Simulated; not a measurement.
# Does disorder add resistance in series? Au(111) layers with 75 % Mo

Two lengths of the disordered region are known. What area resistance does the third give?

**Method.** Plane waves with PAW datasets at their recommended cutoffs (420 eV for most), Fermi-Dirac smearing; ballistic transmission by layer matching. The area resistance is RA = A (h/2e²)(1/T − 1/N), with T the zone-mean transmission per spin and N the lead's channels, both averaged over a few energies near the Fermi level; for magnets each spin is taken apart, with h/e², and the two conduct in parallel. Lateral cell 2x2, PBE, a fresh random draw for each length.

Results; the value marked ? is to be predicted:

```
length (Å)  channels N  RA (fΩ m²)
      9.42       3.210        1.87
      18.8       3.210        2.60
      28.3       3.210           ?
```

**Fit on the rows shown.**

Ohm's law makes RA linear in the length: the slope is (2.60 − 1.87)/(18.8 − 9.42) = 0.0772 fΩ m² per Å, or 77 µΩ cm. Then 2.60 + 0.0772 × 9.42. Predicted: 3.33 fΩ m².

Check against the run:

3.47 fΩ m², so the prediction is 4.3 % too low. The three lengths together give 85 µΩ cm. The two increments are 0.73 and 0.88 fΩ m², roughly as Ohm's law has it, though with one draw for each length that is a weak test.

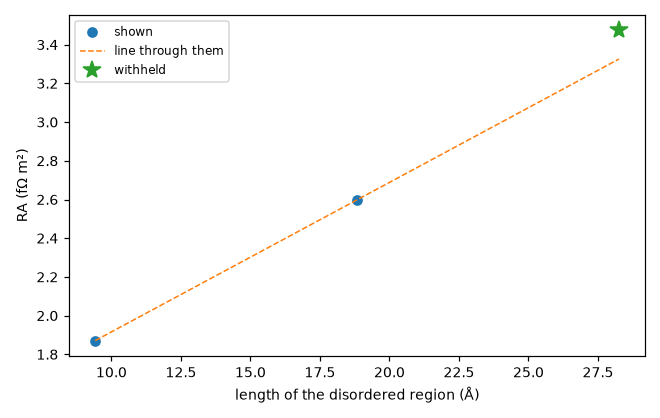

Area resistance against length.

Caveats: The scatterers repeat sideways with the small cell. The slope is a raw one; a model of isotropic scattering puts it 1.01 times the bulk value over these lengths. Atoms sit unrelaxed on the host's lattice, and the pair may not mix at random in practice. Spin-orbit coupling is left out, which matters for Au.

Measured cost of this study's runs, whether or not they are used above (SCF and transmission, PBE, k-mesh 5×5×1, cutoff 420 eV), all on 4 threads of Arm Neoverse V1, shared host:

| formula | atoms | wall time |
| --- | --- | --- |
| Mo3Au7 | 40 | 11 min |
| Mo3Au4 | 56 | 21 min |
| MoAu | 72 | 33 min |

[Logs are printed without paths, hosts, clocks, repeated set-up lines and the standing remarks that a program may print on its own settings, such as how far it seeks lower states.]
